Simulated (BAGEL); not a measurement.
# GeH2O2 (SMILES [OH][Ge][OH]): RI-MP2/def2-SVPD (density fitting with qzvpp-jkfit)

What is the energy change on altering one bond length of GeH2O2 at RI-MP2/def2-SVPD (density fitting with qzvpp-jkfit)? 

Program for the calculation: BAGEL 1.2.2.

5 further runs of the same task are left out: 4 that didn't finish, 1 set aside as unsound or not needed.

**1. The system as given**

GeH2O2 has 5 atoms, charge 0, and is taken as a singlet. SMILES: `[OH][Ge][OH]`. The coordinates come from a PBE0-D4/def2-TZVP relaxation. This is one conformer, not always the lowest.

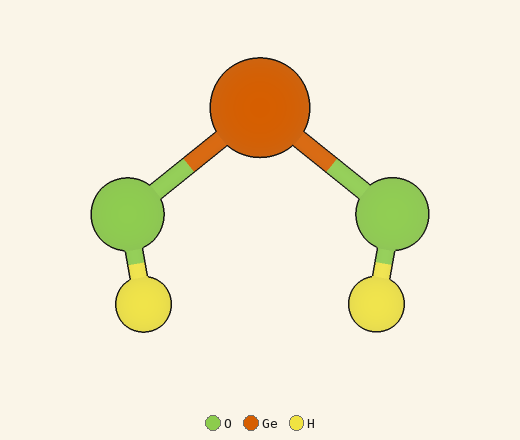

Viewed from a chosen angle; oxygen green, germanium orange, hydrogen yellow.

**2. The energy at RI-MP2/def2-SVPD (density fitting with qzvpp-jkfit)**

Contents of input.json:

```json
{ "bagel": [

{
  "title": "molecule",
  "basis": "def2-svpd.json",
  "df_basis": "qzvpp-jkfit",
  "angstrom": true,
  "geometry": [
    { "atom": "O", "xyz": [   -1.341000,   -0.099500,   -0.377400 ] },
    { "atom": "Ge", "xyz": [   -0.316400,   -0.895800,    0.855300 ] },
    { "atom": "O", "xyz": [    1.281900,   -0.142300,    0.570200 ] },
    { "atom": "H", "xyz": [   -0.940900,    0.550800,   -0.961500 ] },
    { "atom": "H", "xyz": [    1.366400,    0.513200,   -0.127900 ] }
  ]
},
{ "title": "hf" },
{ "title": "mp2", "ncore": 11 }

]}
```

The basis set def2-SVPD is read from a file made from the Basis Set Exchange's data (not shown).

Run with:

```
$ BAGEL_NUM_THREADS=1 BAGEL input.json > input.out
```

Standard output:

```text
* using 1 threads per process

  ===============================================================
  ===============================================================

  *** Geometry ***

  { "atom" : "O", "xyz" : [     -2.534123,     -0.188028,     -0.713183 ] },
  { "atom" : "Ge", "xyz" : [     -0.597909,     -1.692817,      1.616283 ] },
  { "atom" : "O", "xyz" : [      2.422440,     -0.268908,      1.077522 ] },
  { "atom" : "H", "xyz" : [     -1.778043,      1.040861,     -1.816972 ] },
  { "atom" : "H", "xyz" : [      2.582122,      0.969807,     -0.241696 ] },

  Number of auxiliary basis functions:      456

  Since a DF basis is specified, we compute 2- and 3-index integrals:
    o Being stored without compression. Storage requirement is 0.036 GB

  Number of basis functions:      100
  Number of electrons      :       50

    * METHOD: MOLECULE                             0.22

  *** RHF ***

  === Nuclear Repulsion ===
   189.6620836180

      * DIIS with orbital gradients will be used.

  === RHF iteration (def2-svpd.json) ===
      0      -2225.51569842          0.02874248           0.08
      1      -2225.68537758          0.02545664           0.07
      2      -2225.93141287          0.00172044           0.07
      3      -2225.93386994          0.00031314           0.08
      4      -2225.93399265          0.00012725           0.07
      5      -2225.93400745          0.00004314           0.07
      6      -2225.93400994          0.00001069           0.08
      7      -2225.93401009          0.00000295           0.08
      8      -2225.93401010          0.00000085           0.08
      9      -2225.93401010          0.00000032           0.07
     10      -2225.93401010          0.00000013           0.07
     11      -2225.93401010          0.00000003           0.08
     12      -2225.93401010          0.00000001           0.08
     13      -2225.93401010          0.00000000           0.07
    * SCF iteration converged.

    * Permanent dipole moment:
           (   -0.156600,    -0.420950,     0.414635) a.u.

    * METHOD: HF                                   1.26

  *** RHF ***

  === Nuclear Repulsion ===
   189.6620836180

      * DIIS with orbital gradients will be used.

  === RHF iteration (def2-svpd.json) ===
      0      -2225.93401010          0.00000000           0.07
    * SCF iteration converged.

    * Permanent dipole moment:
           (   -0.156600,    -0.420950,     0.414636) a.u.

  === DF-MP2 calculation ===

    * freezing 11 orbitals
    * 3-index integral transformation done
    * assembly done

      MP2 correlation energy:   -0.6201375498      0.05

      MP2 total energy:       -2226.5541476499

    * METHOD: MP2                                  0.21

  ===============================================================
```

Run time: 1.8 s. Hardware: 1 thread of Arm Neoverse V1, shared host; peak memory 0.13 GiB.

**3. The distorted shape**

Contents of input.json:

```json
{ "bagel" : [

{
  "title" : "molecule",
  "basis" : "def2-svpd.json",
  "df_basis" : "qzvpp-jkfit",
  "angstrom" : true,
  "geometry" : [
    { "atom" : "O", "xyz" : [   -1.353672,   -0.197801,   -0.272710 ] },
    { "atom" : "Ge", "xyz" : [   -0.329072,   -0.994101,    0.959990 ] },
    { "atom" : "O", "xyz" : [    1.269228,   -0.240601,    0.674890 ] },
    { "atom" : "H", "xyz" : [   -0.953572,    0.452499,   -0.856810 ] },
    { "atom" : "H", "xyz" : [    1.366400,    0.513200,   -0.127900 ] }
  ]
},
{
  "title" : "hf"
},
{
  "title" : "mp2",
  "ncore" : 11
}

]}
```

The basis set def2-SVPD is read from a file made from the Basis Set Exchange's data (not shown).

Run with:

```
$ BAGEL_NUM_THREADS=1 BAGEL input.json > input.out
```

Standard output:

```text
* using 1 threads per process

  ===============================================================
  ===============================================================

  *** Geometry ***

  { "atom" : "O", "xyz" : [     -2.558069,     -0.373790,     -0.515347 ] },
  { "atom" : "Ge", "xyz" : [     -0.621856,     -1.878579,      1.814118 ] },
  { "atom" : "O", "xyz" : [      2.398493,     -0.454670,      1.275357 ] },
  { "atom" : "H", "xyz" : [     -1.801990,      0.855099,     -1.619136 ] },
  { "atom" : "H", "xyz" : [      2.582122,      0.969807,     -0.241696 ] },

  Number of auxiliary basis functions:      456

  Since a DF basis is specified, we compute 2- and 3-index integrals:
    o Being stored without compression. Storage requirement is 0.036 GB

  Number of basis functions:      100
  Number of electrons      :       50

    * METHOD: MOLECULE                             0.22

  *** RHF ***

  === Nuclear Repulsion ===
   188.7637997042

      * DIIS with orbital gradients will be used.

  === RHF iteration (def2-svpd.json) ===
      0      -2225.49347670          0.02870444           0.08
      1      -2225.64806791          0.02607491           0.07
      2      -2225.91122676          0.00177795           0.08
      3      -2225.91371304          0.00062983           0.08
      4      -2225.91394794          0.00023750           0.08
      5      -2225.91399439          0.00005151           0.08
      6      -2225.91399817          0.00001931           0.08
      7      -2225.91399846          0.00000969           0.07
      8      -2225.91399854          0.00000375           0.07
      9      -2225.91399855          0.00000148           0.08
     10      -2225.91399855          0.00000074           0.08
     11      -2225.91399855          0.00000028           0.08
     12      -2225.91399855          0.00000010           0.07
     13      -2225.91399855          0.00000005           0.07
     14      -2225.91399855          0.00000002           0.08
     15      -2225.91399855          0.00000001           0.08
     16      -2225.91399855          0.00000000           0.08
    * SCF iteration converged.

    * Permanent dipole moment:
           (   -0.166172,    -0.453371,     0.447332) a.u.

    * METHOD: HF                                   1.51

  *** RHF ***

  === Nuclear Repulsion ===
   188.7637997042

      * DIIS with orbital gradients will be used.

  === RHF iteration (def2-svpd.json) ===
      0      -2225.91399855          0.00000000           0.07
    * SCF iteration converged.

    * Permanent dipole moment:
           (   -0.166172,    -0.453371,     0.447332) a.u.

  === DF-MP2 calculation ===

    * freezing 11 orbitals
    * 3-index integral transformation done
    * assembly done

      MP2 correlation energy:   -0.6271441865      0.05

      MP2 total energy:       -2226.5411427344

    * METHOD: MP2                                  0.21

  ===============================================================
```

Run time: 2.1 s. Hardware: 1 thread of Arm Neoverse V1, shared host; peak memory 0.13 GiB.

**4. What came out**

At RI-MP2/def2-SVPD (density fitting with qzvpp-jkfit), 11 core orbitals frozen:

| quantity | value |
| --- | --- |
| first shape: total energy | -2226.55415 Eh |
| first shape: correlation energy (11 core orbitals frozen) | -620.1 mEh |
| distorted shape: total energy | -2226.54114 Eh |
| distorted shape: correlation energy (11 core orbitals frozen) | -627.1 mEh |
| energy change with the O3–H5 bond stretched from 0.961 to 1.105 Å | 0.354 eV |

What this shows: With the O3–H5 bond stretched from 0.961 to 1.105 Å the energy rises by 0.35 eV (8.2 kcal/mol). The first shape isn't relaxed at this level, so the change isn't measured from a minimum.
